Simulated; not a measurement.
# F- + NaH (NaHF−): an exchange reaction of three atoms

A grid of calculations on F- + NaH (the system F + HNa), charge −1, to see where the energy is lowest and how it rises around there.

Program: an electronic-structure code. Level of theory: RHF-CCSD(T), frozen core/def2-TZVPD. These are calculated values, not measurements.

## Step 1: Reference: F− by itself

Input file input.yaml:

```yaml
crystal:
  periodic: [false, false, false]
  atoms:
    - { symbol: F, position_ang: [0.0, 0.0, 0.0] }
total_charge: -1
basis:
  gaussian: { orbitals: def2-TZVPD }
hamiltonian:
  xc: hf
correlation:
  method: ccsd_t
```

The run is started by

```bash
$ dft run input.yaml --threads 1 --pin off --max-ram 2560MiB --backend cpu --events-out ev --progress --plain --runs-dir out
```

The log of the run:

```text
Warning: RAYON_NUM_THREADS=1 ignored (pool sized by the plan → 1); use --threads N
Engine: dft, aarch64-unknown-linux-gnu
Functional definition: HF
  exchange = exact_x
  correlation = 0
257 factors; integrals over basis functions are off by at most 1.5e-4 eV
mean field evaluation 1: about -2703.7090 eV, gradient 4.3e1 eV
mean field evaluation 2: about -2703.7168 eV, gradient 4.3e1 eV
mean field evaluation 4: about -2706.3221 eV, gradient 2.5e0 eV
mean field evaluation 8: about -2706.3309 eV, gradient 3.2e-4 eV
mean field evaluation 16: about -2706.3307 eV, gradient 2.5e-1 eV
mean field -2706.33087263 eV, -99.4558251521 hartree, gradient 3.0e-6 eV, S^2 0.000000; 0 other end points of the search recorded, 0 dependent functions left out
1 core orbitals not correlated: weight in the atoms' cores, before any rotation towards them, 1.000 or more for the frozen orbitals, at most 0.000 for the correlated occupied ones
reference -2706.33087263 eV, -99.4558251521 hartree; 4, 4 occupied and 35, 35 virtual orbitals, 257 factors
second order -7.81390746 eV of doubles, -0.00000000 eV of singles
cycle   1  -7.41661808 eV  change    4.0e-1 eV  update   9.9e-2
cycle   2  -7.61657777 eV  change   -2.0e-1 eV  update   4.5e-2
cycle   3  -7.67331712 eV  change   -5.7e-2 eV  update   1.7e-2
cycle   4  -7.66508324 eV  change    8.2e-3 eV  update   5.6e-3
cycle   5  -7.66111592 eV  change    4.0e-3 eV  update   1.0e-3
cycle   6  -7.66135871 eV  change   -2.4e-4 eV  update   4.1e-4
cycle   7  -7.66124007 eV  change    1.2e-4 eV  update   8.3e-5
cycle   8  -7.66118138 eV  change    5.9e-5 eV  update   2.2e-5
cycle   9  -7.66117947 eV  change    1.9e-6 eV  update   3.4e-6
perturbative tasks: 0 of 16
perturbative correction -0.25873591 eV, -0.0095083693 hartree
Total energy: -2714.25078801 eV, -99.7468766740 hartree
```

Run time: 0.77 s. Hardware: 1 thread of Arm Neoverse V1, shared host; peak memory 0.077 GiB.

## Step 2: Reference: NaH by itself

Input file input.yaml:

```yaml
crystal:
  periodic: [false, false, false]
  atoms:
    - { symbol: Na, position_ang: [0.0, 0.0, 0.0] }
    - { symbol: H, position_ang: [1.97, 0.0, 0.0] }
basis:
  gaussian: { orbitals: def2-TZVPD }
hamiltonian:
  xc: hf
output:
  forces: true
correlation:
  method: ccsd_t
relax:
  f_tol: 0.003
  max_steps: 120
```

The run is started by

```bash
$ dft run input.yaml --threads 1 --pin off --max-ram 2560MiB --backend cpu --events-out ev --progress --plain --runs-dir out
```

The log of the run, cut to the lines that bear on the results:

```text
Warning: RAYON_NUM_THREADS=1 ignored (pool sized by the plan → 1); use --threads N
[...]
Functional definition: HF
[...]
428 factors; integrals over basis functions are off by at most 1.8e-4 eV
[...]
mean field -4418.72955569 eV, -162.3853160491 hartree, gradient 3.2e-6 eV, S^2 0.000000; 0 other end points of the search recorded, 0 dependent functions left out
1 core orbitals not correlated: weight in the atoms' cores, before any rotation towards them, 1.000 or more for the frozen orbitals, at most 0.000 for the correlated occupied ones
reference -4418.72955569 eV, -162.3853160491 hartree; 5, 5 occupied and 38, 38 virtual orbitals, 428 factors
second order -5.09430189 eV of doubles, -0.00000000 eV of singles
cycle   1  -5.33190351 eV  change   -2.4e-1 eV  update   5.0e-2
[...]
perturbative correction -0.06596847 eV, -0.0024242967 hartree
[...]
428 factors; integrals over basis functions are off by at most 1.5e-4 eV
mean field -4418.73599832 eV, -162.3855528114 hartree, gradient 6.5e-6 eV, S^2 0.000000; 1 other end points of the search recorded, 0 dependent functions left out
1 core orbitals not correlated: weight in the atoms' cores, before any rotation towards them, 1.000 or more for the frozen orbitals, at most 0.000 for the correlated occupied ones
reference -4418.73599832 eV, -162.3855528114 hartree; 5, 5 occupied and 38, 38 virtual orbitals, 428 factors
second order -5.10610430 eV of doubles, -0.00000000 eV of singles
[...]
cycle  11  -5.48521837 eV  change   -2.4e-6 eV  update   1.9e-6
[...]
perturbative correction -0.06647990 eV, -0.0024430911 hartree
[...]
Total energy: -4424.28769659 eV, -162.5895739597 hartree
Atom 0 at     0.040365     0.000000    -0.000000 Å, force     0.000481    -0.000000    -0.000000 eV/Å
Atom 1 at     1.929635    -0.000000     0.000000 Å, force    -0.000481     0.000000    -0.000000 eV/Å
Dipole moment:    -1.314418    -0.000000    -0.000000 e Å
```

It took 4.7 s on 1 thread of Arm Neoverse V1, shared host; peak memory 0.12 GiB.

The steps of the relaxation:

```tsv
step	energy from step 1 (eV)	largest force component (eV/Å)
1	0.0000	0.3150
2	-0.0090	0.2082
3	-0.0133	0.0188
4	-0.0134	0.0005
```

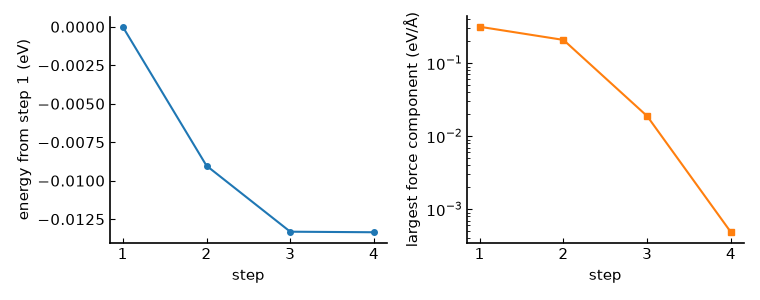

Energy and force, step by step.

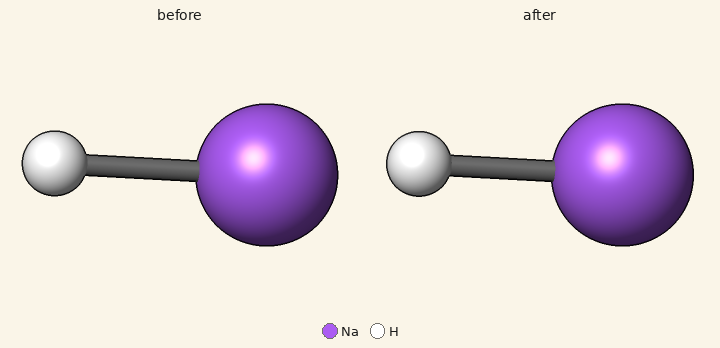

The geometry before (left) and after (right).

The bond:

```tsv
bond	before (Å)	after (Å)	change (Å)
Na1–H2	1.970	1.889	-0.081
```

## Step 3: Setting up the map

- distance F1–Na2: 10 values from 1.808 to 3.808 Å
- distance Na2–H3: 10 values from 1.576 to 3.576 Å

Nothing else is relaxed (the angle F1–Na2–H3 is fixed at 180 degrees). Energies count from F with charge -1 far from the relaxed NaH (each part in its own basis).

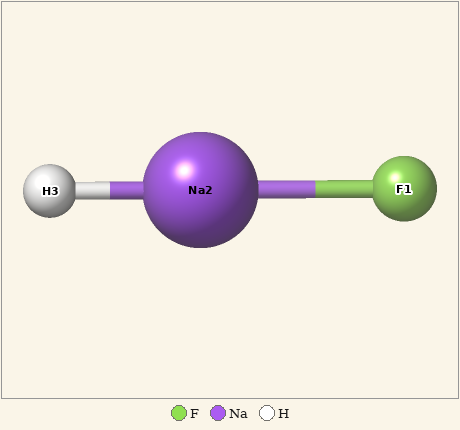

The geometry at distance F1–Na2 = 2.287 Å, distance Na2–H3 = 1.691 Å.

Of the runs on the grid, 3 are shown in the steps below; the others differ only in the two coordinates.

## Step 4: Grid point distance F1–Na2 = 2.287 Å, distance Na2–H3 = 1.691 Å

Input file input.yaml:

```yaml
crystal:
  periodic: [false, false, false]
  atoms:
    - { symbol: F, position_ang: [-2.287, 0.0, 0.0] }
    - { symbol: Na, position_ang: [0.0, 0.0, 0.0] }
    - { symbol: H, position_ang: [1.691, 0.0, 0.0] }
total_charge: -1
basis:
  gaussian: { orbitals: def2-TZVPD }
hamiltonian:
  xc: hf
output:
  forces: true
correlation:
  method: ccsd_t
```

The run is started by

```bash
$ dft run input.yaml --threads 1 --pin off --max-ram 2560MiB --backend cpu --events-out ev --progress --plain --runs-dir out
```

The log of the run, cut to the lines that bear on the results:

```text
Warning: RAYON_NUM_THREADS=1 ignored (pool sized by the plan → 1); use --threads N
[...]
Functional definition: HF
[...]
650 factors; integrals over basis functions are off by at most 1.5e-3 eV
[...]
mean field -7127.18748062 eV, -261.9193089316 hartree, gradient 2.4e-6 eV, S^2 0.000000; 0 other end points of the search recorded, 0 dependent functions left out
2 core orbitals not correlated: weight in the atoms' cores, before any rotation towards them, 1.000 or more for the frozen orbitals, at most 0.000 for the correlated occupied ones
reference -7127.18748062 eV, -261.9193089316 hartree; 9, 9 occupied and 73, 73 virtual orbitals, 650 factors
second order -12.89218704 eV of doubles, -0.00000000 eV of singles
cycle   1  -12.79191142 eV  change    1.0e-1 eV  update   9.5e-2
[...]
cycle  12  -13.13575701 eV  change    1.1e-5 eV  update   6.1e-6
[...]
perturbative correction -0.31043859 eV, -0.0114084079 hartree
[...]
Total energy: -7140.63367622 eV, -262.4134475059 hartree
Atom 0 at    -2.287000     0.000000     0.000000 Å, force     0.793682    -0.000000    -0.000000 eV/Å
Atom 1 at     0.000000     0.000000     0.000000 Å, force    -2.661843    -0.000000    -0.000000 eV/Å
Atom 2 at     1.691000     0.000000     0.000000 Å, force     1.868161     0.000000     0.000000 eV/Å
Dipole moment:    -0.313283     0.000000     0.000000 e Å
```

It took 17 s on 1 thread of Arm Neoverse V1, shared host; peak memory 0.34 GiB.

On the map this point reads −202 kJ/mol.

## Step 5: Point distance F1–Na2 = 3.808 Å, distance Na2–H3 = 3.019 Å

Input file input.yaml:

```yaml
crystal:
  periodic: [false, false, false]
  atoms:
    - { symbol: F, position_ang: [-3.808, 0.0, 0.0] }
    - { symbol: Na, position_ang: [0.0, 0.0, 0.0] }
    - { symbol: H, position_ang: [3.019, 0.0, 0.0] }
total_charge: -1
basis:
  gaussian: { orbitals: def2-TZVPD }
hamiltonian:
  xc: hf
output:
  forces: true
correlation:
  method: ccsd_t
```

The run is started by

```bash
$ dft run input.yaml --threads 1 --pin off --max-ram 2560MiB --backend cpu --events-out ev --progress --plain --runs-dir out
```

The log of the run, cut to the lines that bear on the results:

```text
Warning: RAYON_NUM_THREADS=1 ignored (pool sized by the plan → 1); use --threads N
[...]
Functional definition: HF
[...]
648 factors; integrals over basis functions are off by at most 9.4e-4 eV
[...]
mean field -7125.34235129 eV, -261.8515016794 hartree, gradient 1.2e-6 eV, S^2 0.000000; 0 other end points of the search recorded, 0 dependent functions left out; unrestricted orbitals would lower it
2 core orbitals not correlated: weight in the atoms' cores, before any rotation towards them, 1.000 or more for the frozen orbitals, at most 0.000 for the correlated occupied ones
reference -7125.34235129 eV, -261.8515016794 hartree; 9, 9 occupied and 73, 73 virtual orbitals, 648 factors
second order -12.86921738 eV of doubles, -0.00000000 eV of singles
cycle   1  -12.72758204 eV  change    1.4e-1 eV  update   1.2e-1
[...]
cycle  16  -13.16080137 eV  change    5.3e-6 eV  update   3.8e-6
[...]
perturbative correction -0.32414029 eV, -0.0119119359 hartree
[...]
Total energy: -7138.82729295 eV, -262.3470641448 hartree
Atom 0 at    -3.808000     0.000000     0.000000 Å, force     0.633371     0.000000    -0.000000 eV/Å
Atom 1 at     0.000000     0.000000     0.000000 Å, force     0.273680     0.000000    -0.000000 eV/Å
Atom 2 at     3.019000     0.000000     0.000000 Å, force    -0.907051    -0.000000     0.000000 eV/Å
Dipole moment:    -0.032405     0.000000     0.000000 e Å
```

Wall time 19 s (1 thread of Arm Neoverse V1, shared host); peak memory 0.34 GiB.

That is −28 kJ/mol from the zero.

## Step 6: Grid point distance F1–Na2 = 2.091 Å, distance Na2–H3 = 2.055 Å

Input file input.yaml:

```yaml
crystal:
  periodic: [false, false, false]
  atoms:
    - { symbol: F, position_ang: [-2.091, 0.0, 0.0] }
    - { symbol: Na, position_ang: [0.0, 0.0, 0.0] }
    - { symbol: H, position_ang: [2.055, 0.0, 0.0] }
total_charge: -1
basis:
  gaussian: { orbitals: def2-TZVPD }
hamiltonian:
  xc: hf
output:
  forces: true
correlation:
  method: ccsd_t
```

The run is started by

```bash
$ dft run input.yaml --threads 1 --pin off --max-ram 2560MiB --backend cpu --events-out ev --progress --plain --runs-dir out
```

The log of the run, cut to the lines that bear on the results:

```text
Warning: RAYON_NUM_THREADS=1 ignored (pool sized by the plan → 1); use --threads N
[...]
Functional definition: HF
[...]
648 factors; integrals over basis functions are off by at most 1.1e-3 eV
[...]
mean field -7127.66053507 eV, -261.9366933622 hartree, gradient 2.0e-6 eV, S^2 0.000000; 0 other end points of the search recorded, 0 dependent functions left out
2 core orbitals not correlated: weight in the atoms' cores, before any rotation towards them, 1.000 or more for the frozen orbitals, at most 0.000 for the correlated occupied ones
reference -7127.66053507 eV, -261.9366933622 hartree; 9, 9 occupied and 73, 73 virtual orbitals, 648 factors
second order -12.80096810 eV of doubles, -0.00000000 eV of singles
cycle   1  -12.72928432 eV  change    7.2e-2 eV  update   9.2e-2
[...]
cycle  12  -13.06792038 eV  change    9.0e-6 eV  update   6.1e-6
[...]
perturbative correction -0.30106655 eV, -0.0110639916 hartree
[...]
Total energy: -7141.02952200 eV, -262.4279945699 hartree
Atom 0 at    -2.091000     0.000000     0.000000 Å, force     0.287139     0.000000    -0.000000 eV/Å
Atom 1 at     0.000000     0.000000     0.000000 Å, force    -0.333135    -0.000000     0.000000 eV/Å
Atom 2 at     2.055000     0.000000     0.000000 Å, force     0.045996     0.000000    -0.000000 eV/Å
Dipole moment:    -0.655418     0.000000     0.000000 e Å
```

It took 18 s on 1 thread of Arm Neoverse V1, shared host; peak memory 0.34 GiB.

On the map this point reads −240 kJ/mol.

## Step 7: The map

100 points were computed. Energies in kJ/mol, from F with charge -1 far from the relaxed NaH (each part in its own basis):

| distance Na2–H3 (Å) ↓, distance F1–Na2 (Å) → | 1.808 | 1.923 | 2.091 | 2.287 | 2.505 | 2.739 | 2.989 | 3.251 | 3.524 | 3.808 |
| --- | --- | --- | --- | --- | --- | --- | --- | --- | --- | --- |
| 3.576 | −141 | −157 | −156 | −138 | −111 | −82 | −53 | −26 | −3 | 17 |
| 3.292 | −157 | −174 | −174 | −156 | −130 | −101 | −73 | −47 | −24 | −5 |
| 3.019 | −173 | −190 | −191 | −175 | −149 | −121 | −94 | −69 | −47 | −28 |
| 2.757 | −189 | −207 | −209 | −193 | −169 | −142 | −115 | −91 | −70 | −51 |
| 2.507 | −203 | −222 | −225 | −210 | −187 | −161 | −135 | −112 | −91 | −74 |
| 2.273 | −213 | −233 | −236 | −223 | −201 | −176 | −151 | −129 | −109 | −92 |
| 2.055 | −216 | −236 | −240 | −228 | −207 | −183 | −160 | −138 | −119 | −103 |
| 1.859 | −207 | −228 | −233 | −222 | −202 | −179 | −157 | −136 | −118 | −102 |
| 1.691 | −184 | −206 | −212 | −202 | −183 | −161 | −139 | −119 | −102 | −87 |
| 1.576 | −156 | −178 | −185 | −175 | −156 | −135 | −114 | −94 | −77 | −62 |

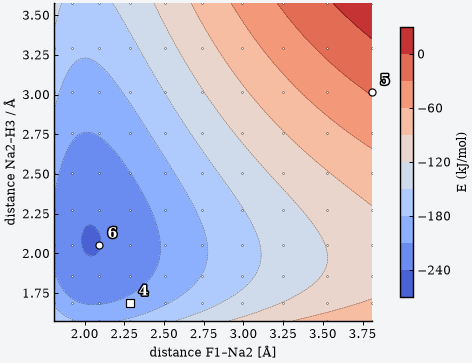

The map; numbers mark the steps of this session that print a point's run. In the figure: filled contours, dots at the grid points. Between grid points the surface is interpolated.

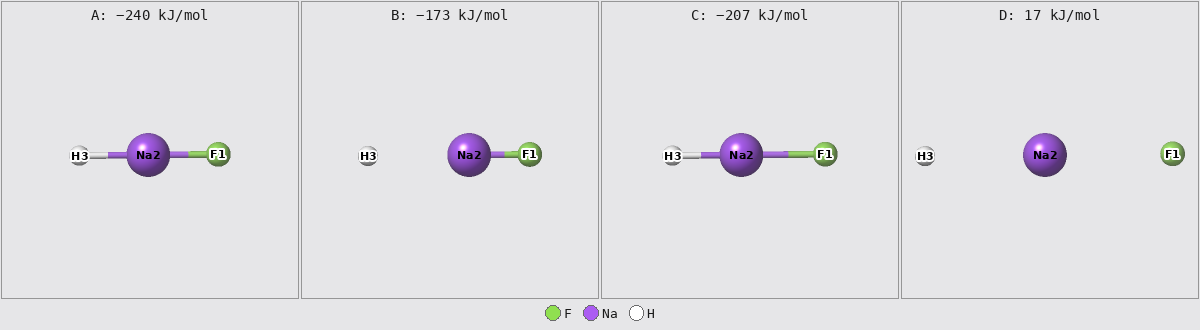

Structures on the grid, at one scale: A at distance F1–Na2 = 2.091 Å, distance Na2–H3 = 2.055 Å; B at distance F1–Na2 = 1.808 Å, distance Na2–H3 = 3.019 Å; C at distance F1–Na2 = 2.505 Å, distance Na2–H3 = 2.055 Å; D at distance F1–Na2 = 3.808 Å, distance Na2–H3 = 3.576 Å.

On the same grid, largest force on an atom (eV/Å):

| distance Na2–H3 (Å) ↓, distance F1–Na2 (Å) → | 1.808 | 1.923 | 2.091 | 2.287 | 2.505 | 2.739 | 2.989 | 3.251 | 3.524 | 3.808 |
| --- | --- | --- | --- | --- | --- | --- | --- | --- | --- | --- |
| 3.576 | 2.97 | 1.24 | 0.62 | 1.20 | 1.34 | 1.26 | 1.12 | 0.96 | 0.81 | 0.75 |
| 3.292 | 3.07 | 1.34 | 0.65 | 1.16 | 1.30 | 1.23 | 1.09 | 0.94 | 0.82 | 0.84 |
| 3.019 | 3.16 | 1.43 | 0.69 | 1.11 | 1.26 | 1.20 | 1.06 | 0.91 | 0.88 | 0.91 |
| 2.757 | 3.21 | 1.49 | 0.69 | 1.06 | 1.21 | 1.16 | 1.03 | 0.88 | 0.91 | 0.94 |
| 2.507 | 3.20 | 1.47 | 0.61 | 1.01 | 1.16 | 1.11 | 0.99 | 0.85 | 0.86 | 0.89 |
| 2.273 | 3.04 | 1.31 | 0.39 | 0.95 | 1.11 | 1.07 | 0.95 | 0.82 | 0.69 | 0.70 |
| 2.055 | 2.78 | 1.02 | 0.33 | 0.89 | 1.06 | 1.03 | 0.92 | 0.79 | 0.66 | 0.54 |
| 1.859 | 2.85 | 1.09 | 1.00 | 1.55 | 1.68 | 1.59 | 1.44 | 1.27 | 1.10 | 0.95 |
| 1.691 | 2.91 | 1.97 | 2.10 | 2.66 | 2.79 | 2.71 | 2.56 | 2.40 | 2.24 | 2.10 |
| 1.576 | 3.25 | 3.22 | 3.32 | 3.89 | 4.03 | 3.96 | 3.82 | 3.66 | 3.50 | 3.36 |

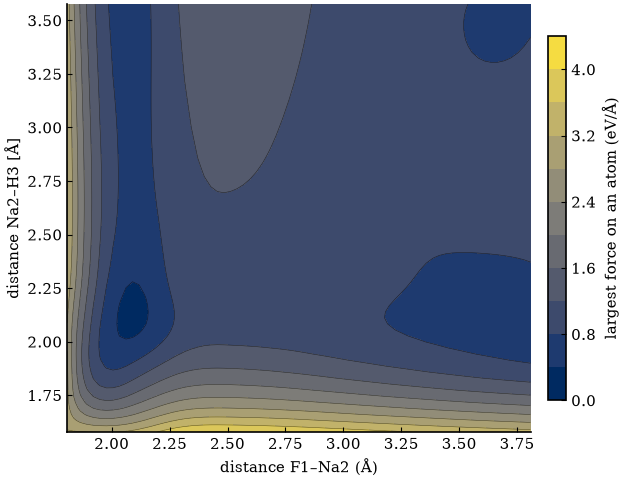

The largest force on an atom over the grid. Drawn: filled contours.

## Step 8: What came out

```
                       quantity                                                                                                                                                   value
                   lowest point                                                                                       distance F1–Na2 = 2.091 Å, distance Na2–H3 = 2.055 Å, −240 kJ/mol
         highest computed point                                                                       distance F1–Na2 = 3.808 Å, distance Na2–H3 = 3.576 Å, 257 kJ/mol above the lowest
largest force on an atom (eV/Å)  0.33 at distance F1–Na2 = 2.091 Å, distance Na2–H3 = 2.055 Å to 4.03 at distance F1–Na2 = 2.505 Å, distance Na2–H3 = 1.576 Å; 0.33 at the lowest point
        time for the whole task                                                                                                                         31 min on 1 thread, shared host
```

The lowest computed point is at distance F1–Na2 = 2.091 Å, distance Na2–H3 = 2.055 Å, −240 kJ/mol from F with charge -1 far from the relaxed NaH (each part in its own basis). No other kind of well shows on this grid. The highest computed point, distance F1–Na2 = 3.808 Å, distance Na2–H3 = 3.576 Å, lies 257 kJ/mol above the lowest. Round the minimum the two coordinates are nearly uncoupled. In part of the range the restricted solution is unstable, so energies in the stretched regions are not reliable (too high at mean-field level, often too low with perturbative triples).
